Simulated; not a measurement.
# B5O: what a guessed cell relaxes into, part 3 of 3

The task: take a trial cell of B5O to zero force and stress.

DFT PBE, scalar-relativistic, plane waves, PAW. The steps go on from the part before.

### Step 6. Final relaxation

The end of the coarse run is made exact in the group found at a tolerance of 0.06 Å and reduced to its primitive cell.

input.yaml reads:

```yaml
crystal:
  lattice:
    - [4.4536873519, 0.0, 0.0]
    - [0.0, 4.4536873519, 0.0]
    - [0.0, 0.0, 4.6522925669]
  atoms:
    - { symbol: B, position: [0.6684348708, 0.0, 0.0] }
    - { symbol: B, position: [0.3315651292, 0.0, 0.0] }
    - { symbol: B, position: [0.0, 0.6684348708, 0.0] }
    - { symbol: B, position: [0.0, 0.3315651292, 0.0] }
    - { symbol: B, position: [0.0, 0.0, 0.5] }
    - { symbol: O, position: [0.0, 0.0, 0.0] }
basis:
  ecutwfc: 420
kpoints:
  mp_grid: { grid: [8, 8, 8] }
hamiltonian:
  xc: pbe
scf:
  occupations: { method: gaussian, width: 0.1 }
output:
  forces: true
  stress: true
  eigenvalues: true
relax:
  adjacent_minimum: "off"
  f_tol: 0.01
  max_steps: 80
  cell: { stress_tol: 0.05 }
```

On the command line:

```sh
$ dft run input.yaml --threads 1 --pin off --max-ram 2048MiB --backend cpu --events-out ev --progress --plain --runs-dir out
```

Standard output:

```text
Warning: RAYON_NUM_THREADS=1 ignored (pool sized by the plan → 1); use --threads N
Engine: dft, x86_64-unknown-linux-gnu
Pseudopotentials: kind: paw
Pseudopotential: B, paw, valence charge 3, recommended cutoff 420 eV (normal), B.paw
Pseudopotential: O, paw, valence charge 6, recommended cutoff 420 eV (normal), O.paw
Functional definition: PBE
  parameter kappa = 0.804
  parameter beta = 0.06672455060314922
  exchange = pbe_x(kappa = kappa, mu = beta*pi^2/3)
  correlation = pbe_c(beta = beta)
Crystal: 6 atoms, lattice volume = 92.280 Å³
Basis set: ecut = 420 eV, 1815 PW (Γ), exchange–correlation on 60×60×64 points (8 copies of the dense FFT grid, shifted against one another)
Bands: 17, of which v1, the nominal top of the filled ones, is band 11 counted from 1 (10 counted from 0)
Symmetry: 16 space group operations
Space group: P4/mmm (ITA 123), of the structure as read, at distance tolerance 4.5e-5 Å
k-points: 75 of 512
Non-local potential: B, projectors of the file, l = 0: 2, l = 1: 2, l = 2: 1
Non-local potential: O, projectors of the file, l = 0: 2, l = 1: 2, l = 2: 1
PAW form: soft (Blöchl's): semilocal exchange-correlation on the pseudo side does not see the compensation charge
PAW one-centre angular grid: B, 110 points (default); XC on 64 Gauss nodes
PAW one-centre angular grid: O, 110 points (default); XC on 64 Gauss nodes
Initial density: superposition of atomic densities (neutral atoms: chi_scale 0, normalization atom), corrected by the library's trained network
Initial wavefunctions: pseudopotential atomic-orbital guess
Functional: x = pbe(κ = 0.804, μ = 0.2195149727645171), c = pbe(β = 0.06672455060314922)
SCF iter   1: F=—  HF=-1330.999431 eV  |F-HF|=—  |Δ(HF+E_count)|=         —  Δρ=1.47e-2  dr2=2.13e-1  ethr=1.77e-3  ⟨swp⟩=5.6  Hψ=6857  notcnv=0
preconditioner: auto → LDOS  [metal: Δε(μ)=0.008 eV  Ē_g=9.157 eV  σ=0.100 eV  W_gap=0.05  n_scr=18 (ndim 8)  ℏωp=16.8 eV  f_vac=0.107  D(μ)=4.56/eV (n_scr^D=32)  β→1.0]
SCF iter   2: F=—  HF=-1330.971215 eV  |F-HF|=—  |Δ(HF+E_count)|=   2.82e-2  Δρ=4.75e-3  dr2=1.88e-2  ethr=1.02e-3  ⟨swp⟩=3.0  Hψ=2935  notcnv=0  defer=90
SCF iter   3: F=—  HF=-1330.976972 eV  |F-HF|=—  |Δ(HF+E_count)|=   5.76e-3  Δρ=2.34e-3  dr2=5.37e-3  ethr=8.96e-5  ⟨swp⟩=2.6  Hψ=1774  notcnv=0  defer=90
SCF iter   4: F=—  HF=-1330.976313 eV  |F-HF|=—  |Δ(HF+E_count)|=   6.59e-4  Δρ=6.69e-4  dr2=6.92e-4  ethr=2.56e-5  ⟨swp⟩=2.6  Hψ=1924  notcnv=0  defer=90
SCF iter   5: F=—  HF=-1330.976181 eV  |F-HF|=—  |Δ(HF+E_count)|=   1.31e-4  Δρ=3.02e-4  dr2=7.50e-5  ethr=3.29e-6  ⟨swp⟩=2.7  Hψ=1898  notcnv=0  defer=90
SCF iter   6: F=—  HF=-1330.976009 eV  |F-HF|=—  |Δ(HF+E_count)|=   1.73e-4  Δρ=4.78e-5  dr2=3.02e-6  ethr=3.57e-7  ⟨swp⟩=2.3  Hψ=1893  notcnv=0  defer=90
SCF iter   7: F=-1330.976009 eV  HF=-1330.976009 eV  |F-HF|=3.61e-8  |Δ(HF+E_count)|=   1.44e-7  Δρ=8.27e-6  dr2=6.94e-8  ethr=4.76e-10  ⟨swp⟩=8.5  Hψ=7430  notcnv=0
SCF 1 converged in 7 iterations: F = -1330.976009 eV  dr2 = 6.94e-8
relax step   1: F+E_penalty+E_count = -1330.97600870 eV  Δ(F+E_penalty+E_count) = +0.000e0 eV  max|allowed force component| = 1.658e-2 eV/Å  Δτ_max = 0.0000 Å  P = +0.223 GPa  Ω = 92.280 Å³  (7 SCF iters, dr2 threshold 1.00e-7 eV, accepted)
Crystal: 6 atoms, lattice volume = 92.294 Å³
Initial density: handed on by an earlier stage of this run
Initial wavefunctions: those handed on with the density
iter 1 solved again at ethr=9.69e-7 eV; its pass at ethr=3.10e-3 eV (dr2=2.04e-4 eV) is discarded
SCF iter   1: F=—  HF=-1330.976425 eV  |F-HF|=—  |Δ(HF+E_count)|=         —  Δρ=3.08e-4  dr2=2.15e-4  ethr=9.69e-7  ⟨swp⟩=2.9  Hψ=8277  notcnv=0
preconditioner: auto → LDOS  [metal: Δε(μ)=0.012 eV  Ē_g=9.180 eV  σ=0.100 eV  W_gap=0.07  n_scr=18 (ndim 8)  ℏωp=16.8 eV  f_vac=0.090  D(μ)=4.64/eV (n_scr^D=32)  β→1.0]
SCF iter   2: F=—  HF=-1330.976221 eV  |F-HF|=—  |Δ(HF+E_count)|=   2.04e-4  Δρ=8.46e-5  dr2=5.73e-6  ethr=9.69e-7  ⟨swp⟩=1.8  Hψ=1610  notcnv=0
SCF iter   3: F=—  HF=-1330.976222 eV  |F-HF|=—  |Δ(HF+E_count)|=   7.62e-7  Δρ=3.89e-5  dr2=2.23e-6  ethr=1.65e-9  ⟨swp⟩=7.4  Hψ=7134  notcnv=0
SCF iter   4: F=-1330.976222 eV  HF=-1330.976222 eV  |F-HF|=5.09e-8  |Δ(HF+E_count)|=   3.05e-7  Δρ=8.31e-6  dr2=8.87e-8  ethr=1.65e-9  ⟨swp⟩=3.4  Hψ=4718  notcnv=0
SCF 2 converged in 4 iterations: F = -1330.976222 eV  dr2 = 8.87e-8
relax step   2: F+E_penalty+E_count = -1330.97622160 eV  Δ(F+E_penalty+E_count) = -2.129e-4 eV  max|allowed force component| = 1.264e-2 eV/Å  Δτ_max = 0.0000 Å  P = +0.128 GPa  Ω = 92.294 Å³  energy of the carried Pulay correction = -1.978e-5 eV  (4 SCF iters, dr2 threshold 3.47e-7 eV, accepted)
Crystal: 6 atoms, lattice volume = 92.148 Å³
iter 1 solved again at ethr=6.31e-6 eV; its pass at ethr=3.10e-3 eV (dr2=1.33e-3 eV) is discarded
SCF iter   1: F=—  HF=-1330.977052 eV  |F-HF|=—  |Δ(HF+E_count)|=         —  Δρ=8.19e-4  dr2=1.41e-3  ethr=6.31e-6  ⟨swp⟩=2.2  Hψ=8199  notcnv=0
preconditioner: auto → LDOS  [metal: Δε(μ)=0.012 eV  Ē_g=9.164 eV  σ=0.100 eV  W_gap=0.07  n_scr=18 (ndim 8)  ℏωp=16.9 eV  f_vac=0.088  D(μ)=4.66/eV (n_scr^D=32)  β→1.0]
SCF iter   2: F=—  HF=-1330.976853 eV  |F-HF|=—  |Δ(HF+E_count)|=   1.98e-4  Δρ=1.97e-4  dr2=4.64e-5  ethr=6.31e-6  ⟨swp⟩=1.1  Hψ=1290  notcnv=0
SCF iter   3: F=—  HF=-1330.976684 eV  |F-HF|=—  |Δ(HF+E_count)|=   1.69e-4  Δρ=1.32e-4  dr2=1.99e-5  ethr=2.21e-7  ⟨swp⟩=2.1  Hψ=1870  notcnv=0
SCF iter   4: F=—  HF=-1330.976681 eV  |F-HF|=—  |Δ(HF+E_count)|=   2.67e-6  Δρ=3.81e-5  dr2=1.85e-6  ethr=9.48e-8  ⟨swp⟩=2.0  Hψ=1958  notcnv=0
SCF iter   5: F=—  HF=-1330.976681 eV  |F-HF|=—  |Δ(HF+E_count)|=   2.83e-7  Δρ=1.44e-5  dr2=2.53e-7  ethr=8.83e-9  ⟨swp⟩=2.5  Hψ=2010  notcnv=0
SCF iter   6: F=-1330.976681 eV  HF=-1330.976681 eV  |F-HF|=3.32e-9  |Δ(HF+E_count)|=   4.03e-8  Δρ=2.41e-6  dr2=5.66e-9  ethr=6.27e-10  ⟨swp⟩=5.6  Hψ=5765  notcnv=0
SCF 3 converged in 6 iterations: F = -1330.976681 eV  dr2 = 5.66e-9
relax step   3: F+E_penalty+E_count = -1330.97668116 eV  Δ(F+E_penalty+E_count) = -4.596e-4 eV  max|allowed force component| = 9.570e-3 eV/Å  Δτ_max = 0.0002 Å  P = -0.040 GPa  Ω = 92.148 Å³  energy of the carried Pulay correction = +1.841e-4 eV  (6 SCF iters, dr2 threshold 1.32e-7 eV, accepted)
Crystal: 6 atoms, lattice volume = 92.027 Å³
Basis set: ecut = 420 eV, 1799 PW (Γ), exchange–correlation on 60×60×64 points (8 copies of the dense FFT grid, shifted against one another)
iter 1 solved again at ethr=6.82e-7 eV; its pass at ethr=3.10e-3 eV (dr2=1.43e-4 eV) is discarded
SCF iter   1: F=—  HF=-1330.977078 eV  |F-HF|=—  |Δ(HF+E_count)|=         —  Δρ=2.72e-4  dr2=1.50e-4  ethr=6.82e-7  ⟨swp⟩=2.1  Hψ=8194  notcnv=0
preconditioner: auto → LDOS  [metal: Δε(μ)=0.015 eV  Ē_g=9.172 eV  σ=0.100 eV  W_gap=0.08  n_scr=18 (ndim 8)  ℏωp=16.9 eV  f_vac=0.088  D(μ)=4.65/eV (n_scr^D=32)  β→1.0]
SCF iter   2: F=—  HF=-1330.977057 eV  |F-HF|=—  |Δ(HF+E_count)|=   2.10e-5  Δρ=6.80e-5  dr2=6.48e-6  ethr=6.82e-7  ⟨swp⟩=1.1  Hψ=1288  notcnv=0
SCF iter   3: F=—  HF=-1330.976885 eV  |F-HF|=—  |Δ(HF+E_count)|=   1.71e-4  Δρ=4.28e-5  dr2=1.91e-6  ethr=3.09e-8  ⟨swp⟩=2.6  Hψ=2159  notcnv=0
SCF iter   4: F=—  HF=-1330.976885 eV  |F-HF|=—  |Δ(HF+E_count)|=   9.07e-7  Δρ=1.23e-5  dr2=2.24e-7  ethr=9.09e-9  ⟨swp⟩=2.1  Hψ=1989  notcnv=0
SCF iter   5: F=—  HF=-1330.976884 eV  |F-HF|=—  |Δ(HF+E_count)|=   4.41e-8  Δρ=5.80e-6  dr2=3.47e-8  ethr=1.07e-9  ⟨swp⟩=2.5  Hψ=1881  notcnv=0
SCF iter   6: F=—  HF=-1330.976884 eV  |F-HF|=—  |Δ(HF+E_count)|=   6.03e-9  Δρ=7.06e-7  dr2=3.99e-10  ethr=1.65e-10  ⟨swp⟩=2.3  Hψ=2020  notcnv=0
SCF iter   7: F=-1330.976884 eV  HF=-1330.976884 eV  |F-HF|=9.32e-12  |Δ(HF+E_count)|=  1.10e-10  Δρ=9.52e-8  dr2=7.95e-12  ethr=1.00e-12  ⟨swp⟩=5.4  Hψ=5068  notcnv=0
SCF 4 converged in 7 iterations: F = -1330.976884 eV  dr2 = 7.95e-12
relax step   4: F+E_penalty+E_count = -1330.97688448 eV  Δ(F+E_penalty+E_count) = -2.033e-4 eV  max|allowed force component| = 4.577e-3 eV/Å  Δτ_max = 0.0002 Å  P = -0.045 GPa  Ω = 92.027 Å³  energy of the carried Pulay correction = +3.545e-4 eV  (7 SCF iters, accepted)
Crystal: 6 atoms, lattice volume = 91.791 Å³
iter 1 solved again at ethr=1.30e-6 eV; its pass at ethr=3.10e-3 eV (dr2=2.73e-4 eV) is discarded
SCF iter   1: F=—  HF=-1330.977458 eV  |F-HF|=—  |Δ(HF+E_count)|=         —  Δρ=3.95e-4  dr2=2.80e-4  ethr=1.30e-6  ⟨swp⟩=2.0  Hψ=8268  notcnv=0
preconditioner: auto → LDOS  [metal: Δε(μ)=0.017 eV  Ē_g=9.182 eV  σ=0.100 eV  W_gap=0.10  n_scr=18 (ndim 8)  ℏωp=16.9 eV  f_vac=0.087  D(μ)=4.65/eV (n_scr^D=32)  β→1.0]
SCF iter   2: F=—  HF=-1330.977418 eV  |F-HF|=—  |Δ(HF+E_count)|=   3.97e-5  Δρ=1.15e-4  dr2=1.85e-5  ethr=1.30e-6  ⟨swp⟩=1.2  Hψ=1292  notcnv=0
SCF iter   3: F=—  HF=-1330.977245 eV  |F-HF|=—  |Δ(HF+E_count)|=   1.73e-4  Δρ=5.66e-5  dr2=3.22e-6  ethr=8.81e-8  ⟨swp⟩=2.0  Hψ=1652  notcnv=0
SCF iter   4: F=—  HF=-1330.977245 eV  |F-HF|=—  |Δ(HF+E_count)|=   4.53e-7  Δρ=1.62e-5  dr2=4.40e-7  ethr=1.53e-8  ⟨swp⟩=2.6  Hψ=1980  notcnv=0
SCF iter   5: F=—  HF=-1330.977245 eV  |F-HF|=—  |Δ(HF+E_count)|=   8.46e-8  Δρ=9.18e-6  dr2=7.14e-8  ethr=2.09e-9  ⟨swp⟩=2.6  Hψ=1770  notcnv=0
SCF iter   6: F=-1330.977245 eV  HF=-1330.977245 eV  |F-HF|=1.61e-11  |Δ(HF+E_count)|=   1.33e-8  Δρ=9.70e-7  dr2=7.50e-10  ethr=3.11e-11  ⟨swp⟩=4.3  Hψ=5954  notcnv=0
SCF 5 converged in 6 iterations: F = -1330.977245 eV  dr2 = 7.50e-10
relax step   5: F+E_penalty+E_count = -1330.97724483 eV  Δ(F+E_penalty+E_count) = -3.603e-4 eV  max|allowed force component| = 3.076e-4 eV/Å  Δτ_max = 0.0002 Å  P = -0.015 GPa  Ω = 91.791 Å³  energy of the carried Pulay correction = +6.868e-4 eV  (6 SCF iters, dr2 threshold 6.53e-9 eV, accepted)
Initial wavefunctions: pseudopotential atomic-orbital guess (no wavefunctions were taken with the density)
iter 1 solved again at ethr=2.09e-7 eV; its pass at ethr=3.10e-3 eV (dr2=4.38e-5 eV) is discarded
SCF iter   1: F=—  HF=-1330.976501 eV  |F-HF|=—  |Δ(HF+E_count)|=         —  Δρ=4.82e-5  dr2=2.07e-7  ethr=2.09e-7  ⟨swp⟩=3.4  Hψ=10571  notcnv=0
preconditioner: auto → LDOS  [metal: Δε(μ)=0.018 eV  Ē_g=9.184 eV  σ=0.100 eV  W_gap=0.10  n_scr=18 (ndim 8)  ℏωp=16.9 eV  f_vac=0.089  D(μ)=4.64/eV (n_scr^D=32)  β→1.0]
SCF iter   2: F=—  HF=-1330.976374 eV  |F-HF|=—  |Δ(HF+E_count)|=   1.27e-4  Δρ=6.30e-6  dr2=1.32e-8  ethr=9.87e-10  ⟨swp⟩=2.7  Hψ=2242  notcnv=0
SCF iter   3: F=—  HF=-1330.976374 eV  |F-HF|=—  |Δ(HF+E_count)|=   9.00e-9  Δρ=1.11e-6  dr2=6.18e-10  ethr=6.29e-11  ⟨swp⟩=2.8  Hψ=2225  notcnv=0
SCF iter   4: F=—  HF=-1330.976374 eV  |F-HF|=—  |Δ(HF+E_count)|=   1.37e-9  Δρ=3.79e-7  dr2=1.39e-10  ethr=1.00e-12  ⟨swp⟩=6.4  Hψ=5678  notcnv=0
SCF iter   5: F=-1330.976374 eV  HF=-1330.976374 eV  |F-HF|=1.98e-11  |Δ(HF+E_count)|=  2.30e-11  Δρ=1.46e-7  dr2=2.40e-11  ethr=1.00e-12  ⟨swp⟩=4.4  Hψ=3982  notcnv=0
SCF 6 converged in 5 iterations: F = -1330.976374 eV  dr2 = 2.40e-11
relax step   6: F+E_penalty+E_count = -1330.97637407 eV  Δ(F+E_penalty+E_count) = +8.708e-4 eV  max|allowed force component| = 2.483e-4 eV/Å  Δτ_max = 0.0000 Å  P = -0.029 GPa  Ω = 91.791 Å³  stress off target by 4.76e-2 GPa  SCF on the basis re-selected at this cell (its energy is not comparable with the rows above)  (5 SCF iters)
basis re-selected at this cell: Δ(F+E_penalty+E_count) = +8.708e-4 eV, ΔP = -0.014 GPa vs the last step (what re-selecting the basis moved, of the pressure what is left beyond the Pulay correction that the steps carried, after the strain that the cell walked since its last selection, with what the two solves' SCF thresholds leave and, on support functions, any second-order correction that the steps lacked; it is no measure of the basis error at this ecutwfc). This SCF's stress stands 4.76e-2 GPa from its target on what of the cell is left free (relax.cell.stress_tol is 5.00e-2 GPa) and its largest allowed force component is 2.48e-4 eV/Å (relax.f_tol is 1.00e-2 eV/Å): within both
SCF converged after 5 iterations
Free energy (F): -1330.976374 eV
Harris-Foulkes:  -1330.976374 eV  (|F-HF|=1.98e-11)
Internal energy: -1330.953159 eV  (E = F + TS)
E sigma→0 (E₀):  -1330.964766 eV
Entropy (-TS):   -0.023216 eV (-3.869 meV/atom)
Fermi energy:    2.445528 eV
--- Per-component energies (eV) ---
  E_band       = -133.142476
  E_kinetic    = 392.105562
  E_local      = -1157.668675  (includes V_loc(G=0)·N_el)
  E_nonlocal   = 112.723636
  E_hartree    = 417.807693
  E_xc         = -220.161640
  E_vxc        = -266.010261  (∫ρ·V_xc dr)
  E_paw        = -551.570314  (= ΣΔE_a)
  E_vpaw       = -49.910515  (= ΣTr[D̂ρ^β])
  E_aug_tail   = 0.002553  (compensation charges beyond the density's cutoff)
  E_ewald      = -324.191972
  E_smearing   = -0.023216  (= −TS)
  E_closure    = -0.000000  (closes the sum)
  Σ components = -1330.976374   (vs F -1330.976374, Δ=0.00e0)
--- Forces (eV/Å), atoms counted from 1 ---
  atom   1  B     -0.00024831    -0.00000000    -0.00000000
  atom   2  B      0.00024831     0.00000000     0.00000000
  atom   3  B     -0.00000000    -0.00024831     0.00000000
  atom   4  B      0.00000000     0.00024831     0.00000000
  atom   5  B     -0.00000000    -0.00000000     0.00000000
  atom   6  O      0.00000000     0.00000000     0.00000000
  max |Σ_I F_I| component: 2.08e-17 eV/Å
--- Stress (GPa, compression-positive) ---
       -0.047603      -0.000000      -0.000000
       -0.000000      -0.047603      -0.000000
       -0.000000      -0.000000       0.009265
  P = ⅓ Tr σ = -0.0286 GPa (-0.286 kbar)
--- Band table (eV; the first three rows and the last of 75) ---
  k-point 0: bands = ["-24.4114", "-11.8985", "-11.8985", "-8.0581", "-6.6932", "-4.7056", "-2.3938", "1.6308", "1.6308", "1.9378", "1.9899", "3.2778", "3.9444", "3.9444", "5.3123", "5.3123", "6.1034"]
  k-point 1: bands = ["-24.4109", "-11.8965", "-11.8965", "-8.1304", "-6.6459", "-4.6983", "-2.2692", "1.6511", "1.6511", "1.9437", "1.9953", "3.2028", "3.5434", "3.5434", "5.6715", "5.8397", "5.8397"]
  k-point 2: bands = ["-24.4098", "-11.8917", "-11.8917", "-8.2839", "-6.5507", "-4.6803", "-1.9590", "1.7142", "1.7142", "2.0085", "2.0194", "2.9533", "2.9533", "3.0321", "4.8390", "6.6324", "6.7804"]
  k-point 74: bands = ["-24.3973", "-11.9716", "-11.9716", "-8.2088", "-5.0232", "-5.0232", "-2.1280", "-1.0209", "-0.2455", "-0.2455", "1.2364", "4.8086", "5.6542", "5.6542", "6.0784", "6.1153", "7.3366"]
--- Relaxed structure (5 steps of the walk, 5 accepted, 1 SCFs on fresh bases) ---
  F+E_penalty+E_count = -1330.97637407 eV   max|allowed force component| = 2.483e-4 eV/Å   (the final SCF, on the basis selected at the relaxed cell)
  cell:  # Å, volume = 91.7908 Å³
    - [4.461529902733455, -3.2030852915692353e-34, 1.0439685394744175e-33]
    - [-2.728554137262682e-34, 4.461529902733455, -2.087937078948835e-33]
    - [1.610999416753711e-33, -2.1810453642204085e-33, 4.611388826276226]
  atoms:
    - { symbol: B, position: [0.668486952752505, 2.282242682058751e-21, 3.967254502656851e-35] }
    - { symbol: B, position: [0.33151304724749486, 2.2822426820586802e-21, -7.158307037402573e-35] }
    - { symbol: B, position: [3.0429902427451125e-21, 0.668486952752505, 1.5092816042716178e-35] }
    - { symbol: B, position: [3.0429902427450666e-21, 0.33151304724749486, -1.4014757753950843e-35] }
    - { symbol: B, position: [3.0429902427449906e-21, 2.2822426820589183e-21, 0.5] }
    - { symbol: O, position: [3.0429902427450233e-21, 2.2822426820587156e-21, 4.0966214973087017e-36] }
```

Wall time 30 s (1 thread of Intel Xeon Platinum 8375C at 2.90GHz (Ice Lake), shared host); peak memory 0.47 GiB.

Step by step:

```
step  E - E(step 1) (eV/cell)  largest force component (eV/Å)  pressure (GPa)  volume (Å³)
   1                   0.0000                          0.0166            0.22        92.28
   2                  -0.0002                          0.0126            0.13        92.29
   3                  -0.0007                          0.0096           -0.04        92.15
   4                  -0.0009                          0.0046           -0.04        92.03
   5                  -0.0012                          0.0003           -0.02        91.79
   6                  -0.0004                          0.0002           -0.03        91.79
```

Step 1 is the start. Step 6 repeats the geometry before it on a plane-wave basis chosen anew for that cell, so its energy need not be comparable with the rows above.

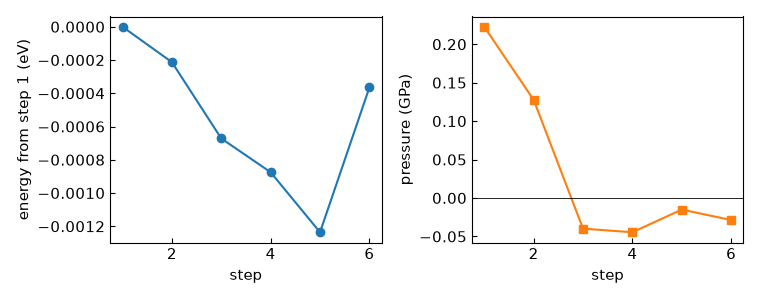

Energy and pressure along the relaxation.

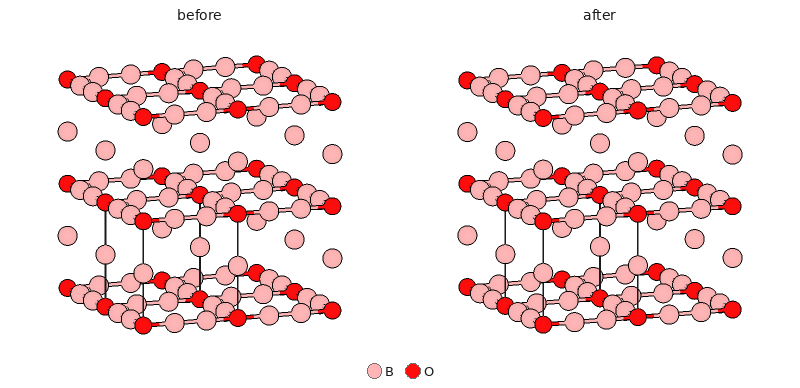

Before and after, at one scale. The change is too small to see at this scale.

|  | before | after | change |
| --- | --- | --- | --- |
| a (Å) | 4.454 | 4.462 | +0.2 % |
| b (Å) | 4.454 | 4.462 | +0.2 % |
| c (Å) | 4.652 | 4.611 | -0.9 % |
| volume (Å³/atom) | 15.38 | 15.30 | -0.5 % |
| shortest distance (Å) | 1.477 | 1.479 | +0.2 % |
| space group (0.01 Å) | P4/mmm | P4/mmm | same |

The run keeps the 16 symmetry operations of the start, so it could not have lowered the symmetry.

### Step 7. Summary of results

This closing draws on all 3 parts. Changes of volume or cell count from the first structure of part 1.

```
                                                              quantity                                                                      value
                                symmetry at the end (tolerance 0.05 Å)                                               space group P4/mmm (No. 123)
                                                     conventional cell  a = 4.462 Å, b = 4.462 Å, c = 4.611 Å, α = 90.00°, β = 90.00°, γ = 90.00°
                                                                volume                                                              15.30 Å³/atom
energy over the elements (uncorrected; H, N, O, F and Cl as molecules)                                                              +2.26 eV/atom
                                                       gap on the mesh                                                               none (metal)
```

**Reading.** The space group P4/mmm (No. 123) is kept, and the volume per atom grows by 91.4 % from the first guess. The formation energy is positive, so the separate elements lie lower. No finished test with a distortion of lower symmetry is shown, so the end may be a saddle point. Some metallic runs here have no spin polarisation while others do, so their energies compare only roughly. Where forces pass 15 eV/Å atoms stand far too close, the PAW spheres overlap strongly and those numbers are rough. Other magnetic orders were not searched.
